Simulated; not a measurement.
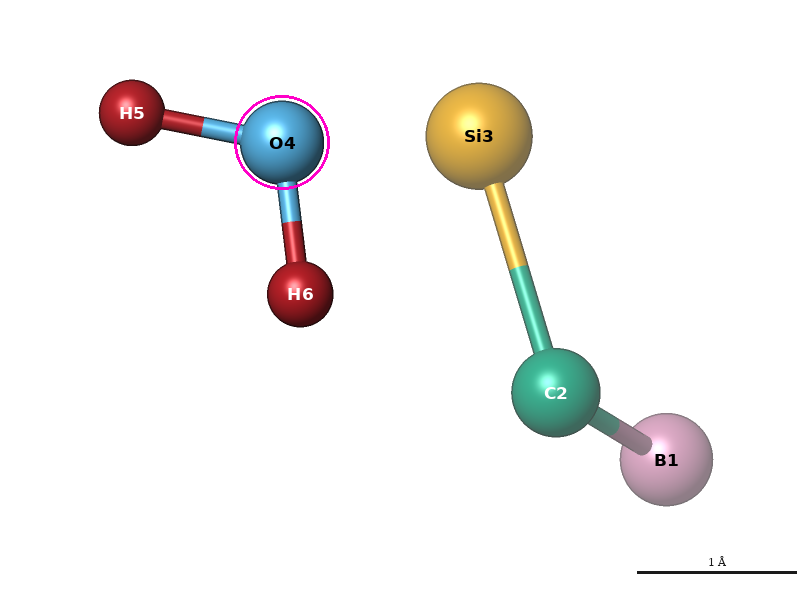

Orthographic view. Atoms fade into the background with distance from the viewer. The species is neutral and a spin doublet. The computed structure is the end point of a PBE0-D4/def2-TZVP optimisation. No frequency run is at hand to confirm it as a minimum.

### Name the neighbours of the circled atom.

The circled atom is O4; it is bonded to H5, H6.

### Which two atoms are farthest apart in space?

B1 and H5, 4.84 Å.

### Which atom is farthest from the viewer?

B1, 1.7 Å behind the mean position.

Cost: the PBE0-D4/def2-TZVP run behind this (6 atoms in its input) took 86 s on 2 threads of Intel Xeon at 2.5 GHz. The host was shared, so the time is rough. The program was a development build.
